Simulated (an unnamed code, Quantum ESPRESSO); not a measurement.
# Screening and band shifts of 1T-HgF2, 1 layer, part 3 of 5

Aim: how 1T-HgF2, 1 layer screens a field along its normal, and what the field does to its bands.

Quantum ESPRESSO 7.5; plane-wave DFT, PBE, GBRV ultrasoft pseudopotentials; geometry and cross-check by the unnamed code with PAW datasets.

So far. Step 3 (Self-consistent run: no field): The run needed 11 iterations to bring the estimated error under 1e-09 Ry; the largest force on any atom, held or free, is 0.02 eV/Å. Step 4 (Potential by pp.x): The vacuum is flat to 0.1 meV/Å, so its level is well defined. Inside the slab the curve depends on the local part of the pseudopotentials; only the vacuum level has a meaning of its own.

### 5. Bands along a path: no field

A bands run reads the converged density and follows the path given under K_POINTS.

File f0.bands.in:

```
&control
  prefix = 'f0.bands'
  outdir = './out'
  pseudo_dir = './pseudo'
  calculation = 'bands'
  tefield = .true.
  dipfield = .true.
/
&system
  ibrav = 0
  nat = 3
  ntyp = 2
  ecutwfc = 40
  ecutrho = 200
  occupations = 'smearing'
  smearing = 'fd'
  degauss = 0.004
  edir = 3
  emaxpos = 0.97
  eopreg = 0.04
  eamp = 0.0
  nbnd = 19
/
&electrons
  conv_thr = 1e-07
  mixing_beta = 0.4
  electron_maxstep = 120
  mixing_mode = 'local-TF'
/
ATOMIC_SPECIES
  F   18.9984  f_pbe_v1.4.uspp.F.UPF
  Hg  200.5920  hg_pbe_v1.uspp.F.UPF
CELL_PARAMETERS angstrom
  3.68803176833140 -0.00000000000000 0.00000000000000
  -1.84401588416570 3.19392920133904 0.00000000000000
  0.00000000000000 0.00000000000000 19.19257585780000
ATOMIC_POSITIONS crystal
  F   0.666666666667 0.333333333333 0.447919250587
  Hg  -0.000000000000 -0.000000000000 0.499999960498
  F   0.333333333333 0.666666666667 0.552080788914
K_POINTS crystal_b
4
  0.0000000000 0.0000000000 0.0000000000 14
  0.5000000000 0.0000000000 0.0000000000 14
  0.3333333333 0.3333333333 0.0000000000 14
  0.0000000000 0.0000000000 0.0000000000 1
```

The run is started by

```
cp -r out/f0.save out/f0.bands.save
cp out/f0.xml out/f0.bands.xml
OMP_NUM_THREADS=1 mpirun -n 4 pw.x -nk 4 -in f0.bands.in > f0.bands.out
```

Log:

```text
[banner, memory and clock lines left out]
Program PWSCF v.7.5 starts

          URL

     Presently no symmetry can be used with electric field

     Atomic positions and unit cell read from directory:
     ./out/f0.bands.save/

     G-vector sticks info

     bravais-lattice index     =            0
     lattice parameter (alat)  =       6.9694  a.u.
     unit-cell volume          =    1525.6321 (a.u.)^3
     number of atoms/cell      =            3
     number of atomic types    =            2
     number of electrons       =        26.00
     number of Kohn-Sham states=           19
     kinetic-energy cutoff     =      40.0000  Ry
     charge density cutoff     =     200.0000  Ry
     Exchange-correlation= SLA  PW   PBE  PBE
                           (   1   4   3   4   0   0   0)

     celldm(1)=   6.969370  celldm(2)=   0.000000  celldm(3)=   0.000000
     celldm(4)=   0.000000  celldm(5)=   0.000000  celldm(6)=   0.000000

     crystal axes: (cart. coord. in units of alat)
               a(1) = (   1.000000  -0.000000   0.000000 )
               a(2) = (  -0.500000   0.866025   0.000000 )
               a(3) = (   0.000000   0.000000   5.204016 )

     reciprocal axes: (cart. coord. in units 2 pi/alat)
               b(1) = (  1.000000  0.577350 -0.000000 )
               b(2) = (  0.000000  1.154701 -0.000000 )
               b(3) = ( -0.000000 -0.000000  0.192159 )

     PseudoPot. # 1 for F  read from file:
     ./pseudo/f_pbe_v1.4.uspp.F.UPF
     Pseudo is Ultrasoft, Zval =  7.0
     Generated by new atomic code, or converted to UPF format
     Using radial grid of  799 points,  4 beta functions with:
                l(1) =   0
                l(2) =   0
                l(3) =   1
                l(4) =   1
     Q(r) pseudized with  8 coefficients,  rinner =    0.950   0.950   0.950

     PseudoPot. # 2 for Hg read from file:
     ./pseudo/hg_pbe_v1.uspp.F.UPF
     Pseudo is Ultrasoft + core correction, Zval = 12.0
     Generated by new atomic code, or converted to UPF format
     Using radial grid of  985 points,  6 beta functions with:
                l(1) =   0
                l(2) =   0
                l(3) =   1
                l(4) =   1
                l(5) =   2
                l(6) =   2
     Q(r) pseudized with  8 coefficients,  rinner =    2.000   2.000   2.000
                                                       2.000   2.000

     atomic species   valence    mass     pseudopotential
     F                 7.00    18.99840     F ( 1.00)
     Hg               12.00   200.59200     Hg( 1.00)

     No symmetry found

   Cartesian axes

     site n.     atom                  positions (alat units)
         1        F      tau(   1) = (   0.5000000   0.2886751   2.3309789  )
         2        Hg     tau(   2) = (   0.0000000   0.0000000   2.6020077  )
         3        F      tau(   3) = (  -0.0000000   0.5773503   2.8730372  )

     number of k points=    43  Fermi-Dirac smearing, width (Ry)=  0.0040
                       cart. coord. in units 2pi/alat
        k(    1) = (   0.0000000   0.0000000   0.0000000), wk =   0.0465116
        k(    2) = (   0.0357143   0.0206197   0.0000000), wk =   0.0465116
        k(    3) = (   0.0714286   0.0412393   0.0000000), wk =   0.0465116
        k(    4) = (   0.1071429   0.0618590   0.0000000), wk =   0.0465116
        k(    5) = (   0.1428571   0.0824786   0.0000000), wk =   0.0465116
        k(    6) = (   0.1785714   0.1030983   0.0000000), wk =   0.0465116
        k(    7) = (   0.2142857   0.1237179   0.0000000), wk =   0.0465116
        k(    8) = (   0.2500000   0.1443376   0.0000000), wk =   0.0465116
        k(    9) = (   0.2857143   0.1649572   0.0000000), wk =   0.0465116
        k(   10) = (   0.3214286   0.1855769   0.0000000), wk =   0.0465116
        k(   11) = (   0.3571429   0.2061965   0.0000000), wk =   0.0465116
        k(   12) = (   0.3928571   0.2268162   0.0000000), wk =   0.0465116
        k(   13) = (   0.4285714   0.2474358   0.0000000), wk =   0.0465116
        k(   14) = (   0.4642857   0.2680555   0.0000000), wk =   0.0465116
        k(   15) = (   0.5000000   0.2886751   0.0000000), wk =   0.0465116
        k(   16) = (   0.4880952   0.3092948   0.0000000), wk =   0.0465116
        k(   17) = (   0.4761905   0.3299144   0.0000000), wk =   0.0465116
        k(   18) = (   0.4642857   0.3505341   0.0000000), wk =   0.0465116
        k(   19) = (   0.4523810   0.3711537   0.0000000), wk =   0.0465116
        k(   20) = (   0.4404762   0.3917734   0.0000000), wk =   0.0465116
        k(   21) = (   0.4285714   0.4123930   0.0000000), wk =   0.0465116
        k(   22) = (   0.4166667   0.4330127   0.0000000), wk =   0.0465116
        k(   23) = (   0.4047619   0.4536324   0.0000000), wk =   0.0465116
        k(   24) = (   0.3928571   0.4742520   0.0000000), wk =   0.0465116
        k(   25) = (   0.3809524   0.4948717   0.0000000), wk =   0.0465116
        k(   26) = (   0.3690476   0.5154913   0.0000000), wk =   0.0465116
        k(   27) = (   0.3571429   0.5361110   0.0000000), wk =   0.0465116
        k(   28) = (   0.3452381   0.5567306   0.0000000), wk =   0.0465116
        k(   29) = (   0.3333333   0.5773503   0.0000000), wk =   0.0465116
        k(   30) = (   0.3095238   0.5361110   0.0000000), wk =   0.0465116
        k(   31) = (   0.2857143   0.4948717   0.0000000), wk =   0.0465116
        k(   32) = (   0.2619048   0.4536324   0.0000000), wk =   0.0465116
        k(   33) = (   0.2380952   0.4123930   0.0000000), wk =   0.0465116
        k(   34) = (   0.2142857   0.3711537   0.0000000), wk =   0.0465116
        k(   35) = (   0.1904762   0.3299144   0.0000000), wk =   0.0465116
        k(   36) = (   0.1666667   0.2886751   0.0000000), wk =   0.0465116
        k(   37) = (   0.1428571   0.2474358   0.0000000), wk =   0.0465116
        k(   38) = (   0.1190476   0.2061965   0.0000000), wk =   0.0465116
        k(   39) = (   0.0952381   0.1649572   0.0000000), wk =   0.0465116
        k(   40) = (   0.0714286   0.1237179   0.0000000), wk =   0.0465116
        k(   41) = (   0.0476190   0.0824786   0.0000000), wk =   0.0465116
        k(   42) = (   0.0238095   0.0412393   0.0000000), wk =   0.0465116
        k(   43) = (   0.0000000   0.0000000   0.0000000), wk =   0.0465116

     Dense  grid:    72991 G-vectors     FFT dimensions: (  32,  32, 180)

     Smooth grid:    51897 G-vectors     FFT dimensions: (  30,  30, 150)

     The potential is recalculated from file :
     ./out/f0.bands.save/charge-density

     negative rho (up, down):  3.022E-04 0.000E+00

     Adding external electric field

     Computed dipole along edir(3) :
[...]
k = 0.3571 0.2062 0.0000 (  6534 PWs)   bands (ev):

   -26.2879 -26.1421 -10.4310 -10.3461  -9.8056  -9.3837  -9.2370  -8.4866
    -7.8943  -7.8543  -7.1677  -6.3960  -5.8043  -1.7676   2.5468   3.2944
     4.0542   4.5575   4.7596

          k = 0.3929 0.2268 0.0000 (  6514 PWs)   bands (ev):

   -26.2660 -26.1554 -10.4812 -10.3173  -9.6799  -9.3112  -9.1722  -8.4786
    -8.0563  -8.0003  -7.2332  -6.3894  -5.8012  -1.5320   2.6800   3.2817
     4.3783   4.8981   5.0577

          k = 0.4286 0.2474 0.0000 (  6508 PWs)   bands (ev):

   -26.2460 -26.1688 -10.5251 -10.2989  -9.5681  -9.2253  -9.1024  -8.4649
    -8.2535  -8.0995  -7.2908  -6.3791  -5.7971  -1.3450   2.6574   3.4016
     4.7582   5.2056   5.4190

          k = 0.4643 0.2681 0.0000 (  6514 PWs)   bands (ev):

   -26.2292 -26.1815 -10.5542 -10.2890  -9.4952  -9.1330  -9.0454  -8.4524
    -8.4174  -8.1741  -7.3305  -6.3708  -5.7938  -1.2235   2.5897   3.5531
     5.1357   5.4116   5.8051

          k = 0.5000 0.2887 0.0000 (  6504 PWs)   bands (ev):

   -26.2210 -26.1883 -10.5643 -10.2859  -9.4710  -9.0851  -9.0226  -8.4895
    -8.4469  -8.2026  -7.3447  -6.3678  -5.7925  -1.1812   2.5603   3.6187
     5.2755   5.6752   5.7880

          k = 0.4881 0.3093 0.0000 (  6523 PWs)   bands (ev):

   -26.2209 -26.1882 -10.5596 -10.2841  -9.4717  -9.0859  -9.0310  -8.4897
    -8.4792  -8.1630  -7.3457  -6.3681  -5.7979  -1.1783   2.5717   3.6221
     5.2804   5.6808   5.7941

          k = 0.4762 0.3299 0.0000 (  6529 PWs)   bands (ev):

   -26.2206 -26.1881 -10.5457 -10.2788  -9.4738  -9.0886  -9.0544  -8.5788
    -8.4501  -8.0835  -7.3487  -6.3688  -5.8137  -1.1696   2.6055   3.6322
     5.2947   5.6976   5.8124

          k = 0.4643 0.3505 0.0000 (  6531 PWs)   bands (ev):

   -26.2201 -26.1878 -10.5225 -10.2699  -9.4776  -9.0932  -9.0885  -8.6809
    -8.4065  -7.9968  -7.3540  -6.3698  -5.8391  -1.1553   2.6613   3.6488
     5.3181   5.7255   5.8428

          k = 0.4524 0.3712 0.0000 (  6533 PWs)   bands (ev):

   -26.2194 -26.1875 -10.4905 -10.2578  -9.4834  -9.1288  -9.1001  -8.7855
    -8.3528  -7.9129  -7.3620  -6.3707  -5.8730  -1.1361   2.7379   3.6719
     5.3489   5.7643   5.8854

          k = 0.4405 0.3918 0.0000 (  6535 PWs)   bands (ev):

   -26.2184 -26.1872 -10.4500 -10.2425  -9.4920  -9.1722  -9.1105  -8.8870
    -8.2925  -7.8354  -7.3734  -6.3710  -5.9135  -1.1124   2.8341   3.7008
     5.3845   5.8134   5.9400

          k = 0.4286 0.4124 0.0000 (  6555 PWs)   bands (ev):

   -26.2172 -26.1870 -10.4015 -10.2244  -9.5042  -9.2163  -9.1289  -8.9776
    -8.2280  -7.7665  -7.3886  -6.3702  -5.9587  -1.0852   2.9483   3.7352
     5.4186   5.8717   6.0067

          k = 0.4167 0.4330 0.0000 (  6543 PWs)   bands (ev):

   -26.2158 -26.1869 -10.3458 -10.2038  -9.5209  -9.2596  -9.1679  -9.0422
    -8.1609  -7.7075  -7.4084  -6.3675  -6.0065  -1.0553   3.0787   3.7742
     5.4368   5.9355   6.0853

          k = 0.4048 0.4536 0.0000 (  6539 PWs)   bands (ev):

   -26.2141 -26.1870 -10.2842 -10.1811  -9.5432  -9.3009  -9.2321  -9.0730
    -8.0927  -7.6596  -7.4332  -6.3626  -6.0547  -1.0241   3.2235   3.8169
     5.4093   5.9917   6.1752

          k = 0.3929 0.4743 0.0000 (  6541 PWs)   bands (ev):

   -26.2121 -26.1875 -10.2184 -10.1568  -9.5717  -9.3396  -9.3024  -9.0864
    -8.0243  -7.6232  -7.4631  -6.3548  -6.1014  -0.9929   3.3805   3.8618
     5.3042   6.0265   6.1941

          k = 0.3810 0.4949 0.0000 (  6533 PWs)   bands (ev):

   -26.2098 -26.1883 -10.1518 -10.1316  -9.6052  -9.3752  -9.3660  -9.0930
    -7.9571  -7.5985  -7.4976  -6.3440  -6.1449  -0.9631   3.5477   3.9071
     5.1308   6.0814   6.2786

          k = 0.3690 0.5155 0.0000 (  6531 PWs)   bands (ev):

   -26.2072 -26.1896 -10.1060 -10.0901  -9.6382  -9.4191  -9.4076  -9.0963
    -7.8924  -7.5852  -7.5353  -6.3300  -6.1841  -0.9366   3.7221   3.9511
     4.9243   6.1722   6.3868

          k = 0.3571 0.5361 0.0000 (  6533 PWs)   bands (ev):

   -26.2043 -26.1916 -10.0808 -10.0434  -9.6602  -9.4609  -9.4367  -9.0978
    -7.8330  -7.5823  -7.5724  -6.3132  -6.2184  -0.9152   3.8947   3.9973
     4.7092   6.2894   6.5063

          k = 0.3452 0.5567 0.0000 (  6539 PWs)   bands (ev):

   -26.2011 -26.1942 -10.0566 -10.0240  -9.6621  -9.4881  -9.4628  -9.0982
    -7.7863  -7.6006  -7.5885  -6.2937  -6.2477  -0.9009   3.9890   4.1157
     4.4987   6.4258   6.6265

          k = 0.3333 0.5774 0.0000 (  6525 PWs)   bands (ev):

   -26.1975 -26.1975 -10.0340 -10.0340  -9.6559  -9.4865  -9.4865  -9.0981
    -7.7677  -7.6023  -7.6022  -6.2722  -6.2722  -0.8956   4.0042   4.3002
     4.3002   6.5718   6.5718

          k = 0.3095 0.5361 0.0000 (  6539 PWs)   bands (ev):

   -26.2067 -26.1893 -10.0987  -9.9957  -9.6960  -9.5307  -9.3661  -9.0997
    -7.8084  -7.6439  -7.5236  -6.3098  -6.2250  -0.9205   3.9481   3.9575
     4.6891   6.2338   6.2709

          k = 0.2857 0.4949 0.0000 (  6545 PWs)   bands (ev):

   -26.2197 -26.1797 -10.1697  -9.9693  -9.7723  -9.5768  -9.1827  -9.1079
    -7.8527  -7.6882  -7.4207  -6.3368  -6.1747  -1.0042   3.7061   3.7718
     5.0836   5.6592   5.9457

          k = 0.2619 0.4536 0.0000 (  6551 PWs)   bands (ev):

   -26.2364 -26.1688 -10.2258  -9.9610  -9.8542  -9.6260  -9.1291  -8.9988
    -7.8601  -7.7139  -7.3222  -6.3582  -6.1234  -1.1549   3.4932   3.5554
     5.1232   5.4576   5.5866

          k = 0.2381 0.4124 0.0000 (  6543 PWs)   bands (ev):

   -26.2568 -26.1568 -10.2672  -9.9861  -9.9304  -9.6622  -9.1664  -8.8407
    -7.8266  -7.7012  -7.2324  -6.3751  -6.0714  -1.3712   3.1555   3.4949
     4.6430   5.1281   5.3356

          k = 0.2143 0.3712 0.0000 (  6547 PWs)   bands (ev):

   -26.2802 -26.1440 -10.3051 -10.0578  -9.9888  -9.6639  -9.2188  -8.7185
    -7.7639  -7.6416  -7.1523  -6.3843  -6.0185  -1.6431   2.7969   3.4776
     4.2405   4.7061   4.9680

          k = 0.1905 0.3299 0.0000 (  6543 PWs)   bands (ev):

   -26.3061 -26.1306 -10.3547 -10.1643 -10.0198  -9.6323  -9.2778  -8.6263
    -7.6907  -7.5458  -7.0853  -6.3761  -5.9642  -1.9547   2.4410   3.3914
     3.9564   4.3070   4.7428

          k = 0.1667 0.2887 0.0000 (  6523 PWs)   bands (ev):

   -26.3332 -26.1171 -10.4208 -10.2843 -10.0298  -9.5796  -9.3274  -8.5481
    -7.6246  -7.4376  -7.0396  -6.3353  -5.9083  -2.2889   2.1017   3.1701
     3.7520   3.9429   4.7420

          k = 0.1429 0.2474 0.0000 (  6509 PWs)   bands (ev):

   -26.3604 -26.1040 -10.4960 -10.4033 -10.0397  -9.5146  -9.3507  -8.4675
    -7.5765  -7.3404  -7.0244  -6.2512  -5.8515  -2.6283   1.7873   2.9061
     3.5372   3.6195   4.9110

          k = 0.1190 0.2062 0.0000 (  6501 PWs)   bands (ev):

   -26.3863 -26.0918 -10.5717 -10.5126 -10.0648  -9.4435  -9.3410  -8.3714
    -7.5486  -7.2716  -7.0385  -6.1291  -5.7957  -2.9563   1.5039   2.6609
     3.3254   3.3406   4.9023

          k = 0.0952 0.1650 0.0000 (  6489 PWs)   bands (ev):

   -26.4097 -26.0809 -10.6416 -10.6070 -10.1036  -9.3722  -9.3078  -8.2514
    -7.5373  -7.2427  -7.0711  -5.9886  -5.7438  -3.2561   1.2574   2.4531
     3.1089   3.1397   4.6710

          k = 0.0714 0.1237 0.0000 (  6465 PWs)   bands (ev):

   -26.4294 -26.0719 -10.7008 -10.6829 -10.1460  -9.3068  -9.2682  -8.1050
    -7.5370  -7.2599  -7.1100  -5.8517  -5.6993  -3.5112   1.0542   2.2887
     2.9263   2.9904   4.4876

          k = 0.0476 0.0825 0.0000 (  6459 PWs)   bands (ev):

   -26.4442 -26.0652 -10.7458 -10.7384 -10.1821  -9.2536  -9.2348  -7.9377
    -7.5420  -7.3252  -7.1451  -5.7382  -5.6654  -3.7062   0.9015   2.1703
     2.7947   2.8819   4.3548

          k = 0.0238 0.0412 0.0000 (  6451 PWs)   bands (ev):

   -26.4534 -26.0610 -10.7739 -10.7722 -10.2059  -9.2187  -9.2136  -7.7622
    -7.5474  -7.4345  -7.1692  -5.6634  -5.6443  -3.8285   0.8063   2.0989
     2.7152   2.8162   4.2745

          k = 0.0000 0.0000 0.0000 (  6367 PWs)   bands (ev):

   -26.4565 -26.0596 -10.7834 -10.7834 -10.2141  -9.2065  -9.2065  -7.6241
    -7.5495  -7.5495  -7.1777  -5.6371  -5.6371  -3.8701   0.7739   2.0750
     2.6886   2.7942   4.2476

     XML data file, pseudopotentials, collected wavefunctions

[key lines of the parts left out:]
Dipole field          0.0000 Ry au,
```

Band numbers count within the set of bands kept for display. Electronic bands along the path, in eV, zero at the highest filled level of the SCF mesh; v1 is the highest filled band, c1 the lowest empty one:

```
point     v4     v3     v2     v1    c1    c2
    Γ  -1.91  -1.54   0.00   0.00  1.77  6.41
    M  -2.57  -1.71  -0.73  -0.16  4.46  8.20
    K  -1.97  -1.97  -0.64  -0.64  4.74  9.64
    Γ  -1.91  -1.54   0.00   0.00  1.77  6.41
```

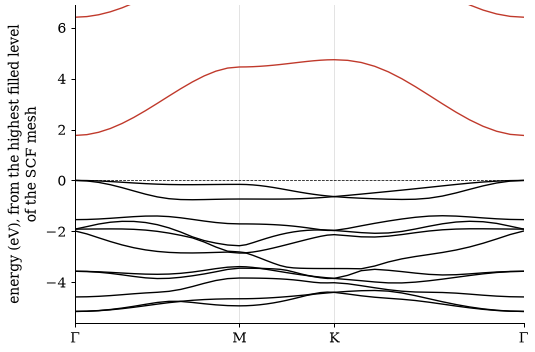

Electronic bands along the path; lines of filled and empty bands in two colours.

Along this path the valence top lies at Γ and the conduction bottom at Γ.

### 6. Self-consistent run: field 0.1 V/Å

eamp is the field in Hartree atomic units (1 a.u. = 51.42 V/Å). With dipfield on, it is the field in the vacuum beside an isolated sheet. The run starts from the density of the one before.

File f1.in:

```
&control
  prefix = 'f1'
  outdir = './out'
  pseudo_dir = './pseudo'
  calculation = 'scf'
  tprnfor = .true.
  tefield = .true.
  dipfield = .true.
/
&system
  ibrav = 0
  nat = 3
  ntyp = 2
  ecutwfc = 40
  ecutrho = 200
  occupations = 'smearing'
  smearing = 'fd'
  degauss = 0.004
  edir = 3
  emaxpos = 0.97
  eopreg = 0.04
  eamp = 0.00194469
/
&electrons
  conv_thr = 1e-09
  mixing_beta = 0.4
  electron_maxstep = 120
  mixing_mode = 'plain'
  startingpot = 'file'
/
ATOMIC_SPECIES
  F   18.9984  f_pbe_v1.4.uspp.F.UPF
  Hg  200.5920  hg_pbe_v1.uspp.F.UPF
CELL_PARAMETERS angstrom
  3.68803176833140 -0.00000000000000 0.00000000000000
  -1.84401588416570 3.19392920133904 0.00000000000000
  0.00000000000000 0.00000000000000 19.19257585780000
ATOMIC_POSITIONS crystal
  F   0.666666666667 0.333333333333 0.447919250587
  Hg  -0.000000000000 -0.000000000000 0.499999960498
  F   0.333333333333 0.666666666667 0.552080788914
K_POINTS automatic
  12 12 1 0 0 0
```

The run is started by

```
cp -r out/f0.save out/f1.save
OMP_NUM_THREADS=1 mpirun -n 4 pw.x -nk 4 -in f1.in > f1.out
```

Log:

```text
[banner, memory and clock lines left out]
Program PWSCF v.7.5 starts
[...]
number of electrons       =        26.00
     number of Kohn-Sham states=           17
     kinetic-energy cutoff     =      40.0000  Ry
     charge density cutoff     =     200.0000  Ry
[...]
number of k points=    74  Fermi-Dirac smearing, width (Ry)=  0.0040
[...]
Dense  grid:    72991 G-vectors     FFT dimensions: (  32,  32, 180)
[...]
The initial density is read from file :
[...]
negative rho (up, down):  3.022E-04 0.000E+00
[...]
Starting wfcs are   17 randomized atomic wfcs
[...]
negative rho (up, down):  3.020E-04 0.000E+00
[...]
estimated scf accuracy    <       0.00061539 Ry
[...]
negative rho (up, down):  3.020E-04 0.000E+00
[...]
estimated scf accuracy    <       0.00055627 Ry
[...]
negative rho (up, down):  3.021E-04 0.000E+00
[...]
estimated scf accuracy    <       0.00000178 Ry
[...]
negative rho (up, down):  3.021E-04 0.000E+00
[...]
estimated scf accuracy    <       0.00000019 Ry
[...]
negative rho (up, down):  3.021E-04 0.000E+00
[...]
estimated scf accuracy    <       0.00000002 Ry
[...]
negative rho (up, down):  3.021E-04 0.000E+00
[...]
estimated scf accuracy    <          2.0E-09 Ry
[...]
negative rho (up, down):  3.021E-04 0.000E+00
[...]
Computed dipole along edir(3) :
        Dipole                0.0306 Ry au,          0.0778 Debye
        Dipole field          0.0003 Ry au,
        E field amplitude [Ha a.u.]:  1.9447E-03
        Potential amp.        0.1179 Ry
        Total length         34.8180 bohr
[...]
the Fermi energy is    -4.6772 ev
!    total energy              =    -204.98825344 Ry
     estimated scf accuracy    <          2.8E-10 Ry
     smearing contrib. (-TS)   =      -0.00000000 Ry
     internal energy E=F+TS    =    -204.98825344 Ry
[...]
one-electron contribution =    -932.04834364 Ry
     hartree contribution      =     477.33972302 Ry
     xc contribution           =     -57.71147441 Ry
     ewald contribution        =     307.43195297 Ry
     electric field correction =      -0.00011138 Ry
     convergence has been achieved in   7 iterations
     negative rho (up, down):  3.021E-04 0.000E+00
[...]
Total force =     0.003160     Total SCF correction =     0.000069
[...]
```

Read from the output:

```
free energy                          : -2789.0073 eV
Fermi energy                         : -4.677 eV
dipole along the normal              : 0.01620 e·Å
valence top, on the run's zero       : -5.620 eV
conduction bottom, on the run's zero : -3.854 eV
```

The dipole goes from 0.0000 to 0.0162 e Å, 0.1620 e Å per V/Å.

### 7. Potential by pp.x

File f1.pot.in:

```
&inputpp
  prefix = 'f1'
  outdir = './out'
  filplot = 'f1.pot.dat'
  plot_num = 11
/
```

The run is started by

```
OMP_NUM_THREADS=1 mpirun -n 4 pp.x -in f1.pot.in > f1.pot.out
```

This step gave:

* slope of the potential above: 0.1000 eV/Å
* upper vacuum line continued to the top atoms, over the valence top: 8.122 eV
* slope of the potential below: 0.09999 eV/Å
* lower vacuum line continued to the bottom atoms, over the valence top: 8.171 eV

The slope in the vacuum is 0.100 eV/Å for an applied 0.10 V/Å, as it should be.

[end of part 3 of 5]

[Logs are printed without paths, hosts, clocks, repeated set-up lines and the standing remarks that a program may print on its own settings, such as how far it seeks lower states.]

[Hosts, paths, dates, database ids (printed as entryN), source tags and the programs' standing remarks are cut or masked in the printed files.]

[Maps of the electrostatic potential energy from the unnamed code leave out the sawtooth potential of an applied field or a dipole correction, so their vacuum need not be flat; planar profiles and work functions include it.]
